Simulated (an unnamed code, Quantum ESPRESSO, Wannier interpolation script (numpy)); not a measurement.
## 1 ML Co on Nb(001), 1 substrate layers: anisotropy of the anomalous Hall effect

Aim: see how the Hall vector of 1 ML Co on Nb(001), 1 substrate layers follows the direction of the moments.

Program: the unnamed code. Level of theory: PBE, plane waves, spinors with spin–orbit coupling; Wannier interpolation. Results are calculated unless marked as measured.

**1. Starting point**

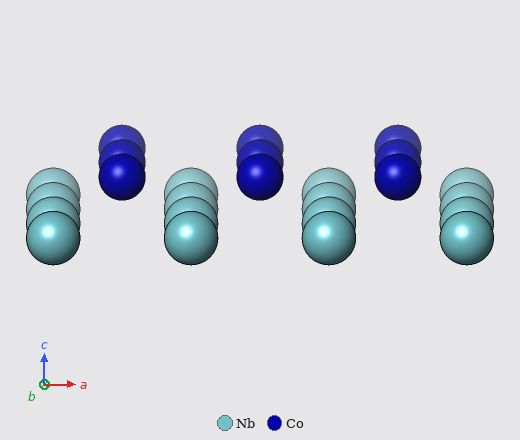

Start, viewed nearly edge on; niobium teal, cobalt blue. 3×3×1 cells are drawn. Some periodic images of atoms are drawn too.

The cell holds 2 atoms: 1 Nb and 1 Co. Cell: a = 3.328 Å, b = 3.328 Å, c = 15.305 Å, α = 90.0°, β = 90.0°, γ = 90.0°. pseudomorphic film on a typed substrate lattice, hard-sphere layer spacings, unrelaxed, 14 A of vacuum. Vacuum lies along c.

As a file:

```cif
data_structure
_symmetry_space_group_name_H-M 'P 1'
_symmetry_Int_Tables_number 1
_cell_length_a 3.3279
_cell_length_b 3.3279
_cell_length_c 15.3054
_cell_angle_alpha 90.000
_cell_angle_beta 90.000
_cell_angle_gamma 90.000
_cell_volume 169.51
loop_
_atom_site_label
_atom_site_type_symbol
_atom_site_fract_x
_atom_site_fract_y
_atom_site_fract_z
_atom_site_occupancy
Nb1 Nb 0.00000 0.00000 0.45735 1
Co2 Co 0.50000 0.50000 0.54265 1
```

 

**2. SCF on spinors, the unnamed code**

Anomalous and spin Hall currents need spin–orbit coupling here, so the states are spinors from the start. The run fixes the density and the energy scale for the windows of the Wannier step. With the coupling on, the direction of the moments lowers the symmetry and decides which components may be finite. A path through the zone is solved too, as a test for the model.

Starting order: parallel moments, majority spin along (0.00, 0.00, 1.00).

Input file input.yaml:

```yaml
crystal:
  lattice:
    - [3.3279, 0.0, 0.0]
    - [0.0, 3.3279, 0.0]
    - [0.0, 0.0, 15.305429]
  atoms:
    - { symbol: Nb, position: [0.0, 0.0, 0.457354] }
    - { symbol: Co, position: [0.5, 0.5, 0.542646], spin: 2.0, spin_axis: [0.0, 0.0, 1.0] }
kpoints:
  mp_grid: { grid: [6, 6, 1] }
  band_path:
    path: [[0.0, 0.0, 0.0], [0.0, 0.5, 0.0], [0.5, 0.5, 0.0], [0.0, 0.0, 0.0]]
    npoints: 15
scf:
  occupations: { method: fermi_dirac, width: 0.05 }
  n_extra_bands: 24
  max_iter: 120
hamiltonian:
  xc: pbe
  pseudopotentials: { kind: nc_fr }
magnetization:
  noncollinear: true
  spin_orbit: true
basis:
  ecutwfc: 1040.0
output:
  write_bands: true
  eigenvalues: true
checkpoint:
  write: ck
```

Launch:

```sh
$ dft run input.yaml --threads 2 --pin off --max-ram 6144MiB --backend cpu --events-out ev --progress --plain --runs-dir out
```

Numbers of over 12 decimals in the logs are rounded to 6 here.

The program printed:

```text
Warning: basis.ecutwfc = 1040 eV is below the records' recommended 1306.14654 eV, and the density's cutoff is lower with it unless basis.ecutrho_ratio is high enough to keep the records' density cutoff: compare with a run at a higher cutoff
scf.n_extra_bands = 24 over 30 filled bands (N_el = 30.0): the run solves 54 bands
Engine: dft, aarch64-unknown-linux-gnu
Pseudopotentials: kind: nc_fr
[...]
k-point 0: bands = [... 26 lower, -1.0064, -0.7785, -0.7423, -0.6756, -0.4624, 0.2253, 0.2355, 0.5238, ... 20 higher]
  k-point 1: bands = [... 26 lower, -0.8580, -0.7672, -0.6739, -0.6029, -0.4449, -0.0782, 0.4418, 0.6401, ... 20 higher]
  k-point 2: bands = [... 26 lower, -1.0623, -0.9246, -0.8238, -0.2309, 0.0151, 0.0788, 0.8113, 0.8502, ... 20 higher]
  k-point 9: bands = [... 26 lower, -0.8919, -0.8815, -0.3313, -0.3185, 0.1930, 0.3004, 0.8362, 1.3025, ... 20 higher]
[key lines of the parts left out:]
SCF converged after 35 iterations
Magnetization: |M| = 2.0406 μB,  M = (+0.0000, +0.0000, +2.0406) μB
Free energy (F): -5854.905174 eV
Fermi energy:    -0.239518 eV
```

The job ended after 3.4 min (2 threads of Arm Neoverse V2, shared host; peak memory 1.9 GiB; 6.6 min of CPU time).

Read from the output:

```yaml
fermi_energy: -0.2395 eV
magnetization: 2.041 μB
```

The run ends ferromagnetic, in the typed pattern.

The cutoff lies under the one recommended for these potentials, to save time; total energies need not be converged at it.

**3. Overlaps and projections**

The dense sums are done on a tight-binding model made from this coarse mesh. The frozen window covers the Fermi energy, where the model has to be best; the outer window reaches high to give the trial orbitals states to project on.

Trial orbitals: Nb 5s, Nb 5p, Nb 4d, Co 4s, Co 4p and Co 3d (36 spinor functions). The windows are counted from the Fermi energy of the run before: outer to 38.0 eV above it, frozen to 3.0 eV.

input.yaml, the sections that differ from step 2:

```yaml
kpoints:
  mp_grid: { grid: [6, 6, 1] }
checkpoint:
  read: ck
  post_process_only: true
output:
  wannier:
    kmesh: [4, 4, 1]
    projections:
      - { species: Nb, l: s, shell: 5 }
      - { species: Nb, l: p, shell: 5 }
      - { species: Nb, l: d, shell: 4 }
      - { species: Co, l: s, shell: 4 }
      - { species: Co, l: p, shell: 4 }
      - { species: Co, l: d, shell: 3 }
    seedname: w
    disentanglement:
      window: [-5.18, 37.76]
      frozen_window: [-5.18, 2.76]
      conv_tol: 1.0e-07
      mix: 1.0
    minimise: true
    conv_tol: 1.0e-05
    max_iter: 1500
    write_tb: true
    ahc: { kmesh: [16, 16, 1], sigma_tolerance_s_per_cm: 10.0 }
# crystal, scf, hamiltonian, magnetization, basis: as in step 2
```

The program printed:

```text
[...]
Nb: the file doesn't list 5p, so it is added from the neutral free atom
Co: the file doesn't list 4p, so it is added from the neutral free atom
[...]
Crystal: 2 atoms, lattice volume = 169.506 Å³
Basis set: ecut = 1040 eV, 12929 PW (Γ)
Bands: 54, of which v1, the nominal top of the filled ones, is band 30 counted from 1 (29 counted from 0)
Symmetry: 4 space group operations + 4 with time reversal
[...]
WARN: <dir> 20 periodic images of 20 elements of H(R) lie 4.88e-4 to 1.95e-3 Å beyond their element's nearest image, near the 9.77e-4 Å window within which an element is shared among its images; whether they share it moves the interpolated H(k) by 4.5e-3 eV (Frobenius norm, root mean square over the Brillouin zone); at the model's own mesh points H(k) does not change
[key lines of the parts left out:]
Magnetization: |M| = 2.0406 μB,  M = (-0.0000, +0.0000, +2.0406) μB
Free energy (F): -5854.905174 eV
Fermi energy:    -0.239518 eV
```

Run time: 8.6 min. Hardware: 2 threads; peak memory 3.4 GiB; 17 min of CPU time.

Numbers from this step:

```yaml
gauge_invariant_spread: 31.82 Å²
total_spread: 38.67 Å²
line_searches_of_the_spread: 59
subspace_iterations: 837
mean_miss_of_frozen_states_between_mesh_points: 0.01399 eV
```

The run warns that some states missed the solver's threshold; the test on the path below shows whether that reached the model.

**4. Interpolation on dense meshes**

The Berry curvature peaks sharply where spin–orbit coupling splits states near the Fermi energy, so the sum is repeated on finer meshes, and a temperature smooths the occupation step.

A script picks the subspace from the projections, lowers the spread by a short descent, and takes spin and orbital operators from the orthonormalised projections. Pairs of states closer than 0.02 eV are damped in the spin and orbital sums (the key broadening serves the optics alone). Meshes are rounded to multiples of the Wannier mesh, and the results are averaged over the point group, which imposes its zeros and equalities. The tops of the windows are set anew from the energies on the Wannier mesh. The cell holds 15.3 Å along the normal, vacuum included. Logs give S/cm of that cell; tables and results give the sheet's conductance, and components with a current or field along the normal have no meaning. The axis is that of the majority spin, which the programs print as a positive magnetization.

Input file berry.in:

```
seed = w
model = projections
fermi_energy = -0.23952
temperature = 300
threads = 2
electrons = 14
moments = -0.000 -0.000 0.260  -0.000 0.000 1.374
meshes = 48 48 1  104 104 1  156 156 1
reduce_mesh = true
outer_window = -5.18 37.57
frozen_window = -5.18 2.76
subspace_iterations = 15
spread_steps = 150
start = atomic
broadening = 0.2
plane = -0.5 -0.5 -0.0  1 0 0  0 1 0
plane_points = 61
node_window = 0.2
node_mesh = 14
tight_binding_limit = true
bands_file = bands.tsv
path = 0 0 0  0 0.5 0  0.5 0.5 0  0 0 0
check_window = 1.5
```

Launch:

```sh
$ python berry.py berry.in
```

The program printed:

```text
Wannier interpolation of Berry-phase quantities

 bands 227, functions 36, k-points 16 (4 4 1), neighbours 6
 states in the outer window: 176 to 210; frozen: 20 to 24
 subspace: Omega_I = 32.1196 A^2 after 15 iterations; least singular value of the projections 9.13e-02; spread descent 45 steps; share on the trial orbitals 0.9504
 total spread 44.6804 A^2
   n      centre (A)                     spread (A^2)
   1    0.0000    0.0000    7.8902     1.2615
   2    0.0000    0.0000    7.8850     1.2545
   3    0.0000    0.0000    5.6393     1.9029
   4    0.0000    0.0000    5.6594     1.7796
   5    0.0000    0.0000    6.3812     2.0424
   6    0.0000    0.0000    6.4029     2.0302
[...]
sums are averaged over 8 operations of the point group (4 with time reversal)
 Fermi level of the model for 14 electrons at 300 K: -0.2555 eV (-16 meV from the typed one)

 bands on the path within 1.5 eV of the Fermi level: miss against the run's own, r.m.s. 17.0 meV, largest 123 meV (1067 levels)
 model ready after 7 s

 anomalous Hall conductivity at the Fermi level (S/cm)
   mesh            T = 0: yz          zx          xy    |  T: yz          zx          xy       seconds   points summed
   48   48    1          0.0         0.0       322.5  |         0.0         0.0       260.5       2.7      2304
  104  104    1          0.0         0.0       303.2  |         0.0         0.0       244.1       2.0      1680
  156  156    1          0.0         0.0       157.0  |         0.0         0.0       243.4       3.9      3360
 mesh 48 48 1: spin Hall z:xy x:yz y:zx     -91.4      -0.2      -8.8; orbital    1432.8     -55.0     786.5; Nernst   0.000   0.000  -1.692
 mesh 104 104 1: spin Hall z:xy x:yz y:zx     -80.7      -0.2      -8.8; orbital    1438.0     -55.2     793.3; Nernst   0.000   0.000  -1.460
 mesh 156 156 1: spin Hall z:xy x:yz y:zx     -80.5      -0.2      -8.8; orbital    1437.7     -55.1     792.6; Nernst   0.000   0.000  -1.467
 without the off-diagonal position elements, mesh 104 104 1, at T:         0.0         0.0       243.5
 largest part removed by the averaging on the shifted mesh 48 48 1 (noise of model and mesh): ahc 0, shc 3, ohc 77

 at the Fermi level, T = 300 K: states below 14.000, density of states 3.853 /eV a cell
 anomalous Nernst conductivity yz zx xy (A/(m K)):     0.000     0.000    -1.467
 plasma energies xx yy zz (eV):    1.367    1.367    0.000
 spin moment of the model (muB):    0.000    0.000    2.006
 orbital moment about the atoms (muB):   0.0000   0.0000   0.0688
 spin Hall conductivity ((hbar/e) S/cm); rows current, columns field
   x         0.0        0.0        0.0
             0.0        0.0       -0.2
             0.0        8.8        0.0
   y         0.0        0.0        0.2
             0.0        0.0        0.0
            -8.8        0.0        0.0
   z         0.0      -80.5        0.0
            80.5        0.0        0.0
             0.0        0.0        0.0
 orbital (atom-centred) Hall conductivity ((hbar/e) S/cm); rows current, columns field
   x         0.0        0.0        0.0
             0.0        0.0      -55.1
             0.0     -792.6        0.0
   y         0.0        0.0       55.1
             0.0        0.0        0.0
           792.6        0.0        0.0
   z         0.0     1437.7        0.0
         -1437.7        0.0        0.0
             0.0        0.0        0.0
 Berry curvature dipole D_ab:   0.0000   0.0066   0.0000  -0.0066   0.0000   0.0000   0.0000   0.0000   0.0000

[...]
curvature map on 61 x 61 points: largest |Omega| x y z (A^2)        6.1        6.1      191.9

 touching points of neighbouring bands within 0.2 eV: 0 found (0 s; the search isn't exhaustive)
    k (fractional)              lower band  E-EF (eV)  Chern number

 done after 20 s
```

Run time: 20 s. Hardware: 2 threads; peak memory 0.41 GiB; 31 s of CPU time.

The model follows the run's bands within 1.5 eV of the Fermi energy to 17 meV r.m.s. and 123 meV at worst, inside the 50 and 400 meV that were set as limits.

On the meshes from coarse to fine the Hall conductance at 300 K reads 1.029, 0.964 and 0.962 e²/h. The last step changes it by under 1 %, so at the Fermi energy the sum has settled for this model.

On the meshes from coarse to fine the spin Hall component z:xy at 300 K reads -0.361, -0.319 and -0.318 (hbar/e) e²/h. The last step changes it by under 1 %.

T = 300 K, mesh [156, 156, 1]. The anomalous Hall conductivity, xy by shift of the Fermi energy, zero at the neutral filling:

```
shift of the Fermi energy (eV)  anomalous Hall conductivity, xy (e²/h)
                         -1.50                                  -0.053
                         -1.25                                  -0.124
                         -1.00                                   -1.68
                         -0.75                                  -0.628
                         -0.50                                  -0.988
                         -0.25                                   -1.02
                          0.00                                   0.962
                          0.25                                   0.275
                          0.50                                   -1.06
                          0.75                                  -0.753
                          1.00                                   0.424
                          1.25                                   0.698
                          1.50                                   0.422
```

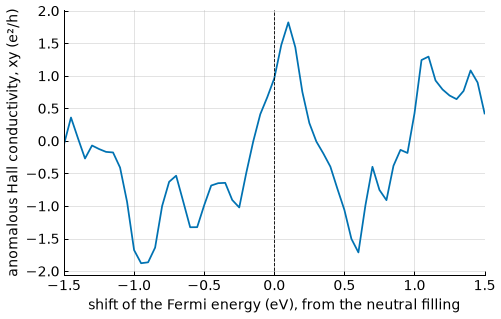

Anomalous Hall conductivity, xy, plotted against shift of the Fermi energy.

T = 300 K, mesh [156, 156, 1]. The spin Hall conductivity, z:xy by shift of the Fermi energy, zero at the neutral filling:

```
shift of the Fermi energy (eV)  spin Hall conductivity, z:xy ((hbar/e) e²/h)
                          -1.4                                        0.0560
                          -1.2                                        -0.205
                          -1.0                                         0.211
                          -0.8                                        -0.258
                          -0.6                                        -0.400
                          -0.4                                         0.093
                          -0.2                                         0.334
                           0.0                                        -0.318
                           0.2                                        -0.326
                           0.4                                         0.062
                           0.6                                        -0.326
                           0.8                                         0.059
                           1.0                                        -0.024
                           1.2                                        -0.115
                           1.4                                       -0.0260
```

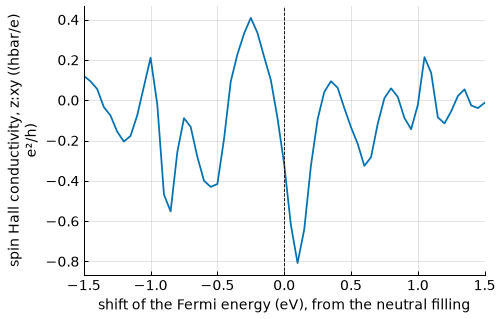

Spin Hall conductivity, z:xy against shift of the Fermi energy.

**5. SCF on spinors, the unnamed code**

The moments are set along another axis, and the chain is run anew.

Starting order: parallel moments, majority spin along (1.00, 0.00, 0.00).

input.yaml, the sections that differ from step 3:

```yaml
crystal:
  lattice:
    - [3.3279, 0.0, 0.0]
    - [0.0, 3.3279, 0.0]
    - [0.0, 0.0, 15.305429]
  atoms:
    - { symbol: Nb, position: [0.0, 0.0, 0.457354] }
    - { symbol: Co, position: [0.5, 0.5, 0.542646], spin: 2.0, spin_axis: [1.0, 0.0, 0.0] }
kpoints:
  mp_grid: { grid: [6, 6, 1] }
  band_path:
    path: [[0.0, 0.0, 0.0], [0.0, 0.5, 0.0], [0.5, 0.5, 0.0], [0.0, 0.0, 0.0]]
    npoints: 15
output:
  write_bands: true
  eigenvalues: true
checkpoint:
  write: ck
# scf, hamiltonian, magnetization, basis: as in step 3
```

Launch:

```sh
$ dft run input.yaml --threads 2 --pin off --max-ram 6144MiB --backend cpu --events-out ev --progress --plain --runs-dir out
```

The program printed:

```text
[...]
Crystal: 2 atoms, lattice volume = 169.506 Å³
Basis set: ecut = 1040 eV, 12929 PW (Γ)
Bands: 54, of which v1, the nominal top of the filled ones, is band 30 counted from 1 (29 counted from 0)
Symmetry: 2 space group operations + 2 with time reversal
[...]
k-points: 24 of 36
[...]
k-point 0: bands = [... 26 lower, -1.0206, -0.7455, -0.7452, -0.6980, -0.4628, 0.2254, 0.2364, 0.5241, ... 20 higher]
  k-point 1: bands = [... 26 lower, -0.8616, -0.7555, -0.6616, -0.5856, -0.4363, -0.1075, 0.4124, 0.6566, ... 20 higher]
  k-point 2: bands = [... 26 lower, -1.1043, -0.9029, -0.8015, -0.2482, 0.0280, 0.0592, 0.7971, 0.8637, ... 20 higher]
  k-point 23: bands = [... 26 lower, -1.0004, -0.6366, -0.5315, -0.4641, 0.2059, 0.2607, 0.6337, 0.6354, ... 20 higher]
[key lines of the parts left out:]
SCF converged after 28 iterations
Magnetization: |M| = 2.0424 μB,  M = (+2.0424, +0.0000, +0.0000) μB
Free energy (F): -5854.905051 eV
Fermi energy:    -0.239576 eV
```

It took 4.6 min on 2 threads; peak memory 1.9 GiB.

Read from the output:

```
Fermi energy  : -0.2396 eV
magnetization : 2.042 μB
```

The run ends ferromagnetic, in the typed pattern.

(Part 1 of 2 ends here.)

[Logs and program files are shortened in this print: banners, set-up blocks, solver, clock and traceback lines can be left out without a mark of their own.]

[Logs are printed without paths, hosts, clocks, repeated set-up lines and the standing remarks that a program may print on its own settings, such as how far it seeks lower states.]

[Hosts, paths, dates, database ids (printed as entryN), source tags and the programs' standing remarks are cut or masked in the printed files.]

[Where a cell is said to come from a database of computed structures, the database is the Materials Project.]

[Lattice constants of own cells that a recipe calls measured were typed without a cited source.]

[This study's Quantum ESPRESSO runs used version 7.5.]
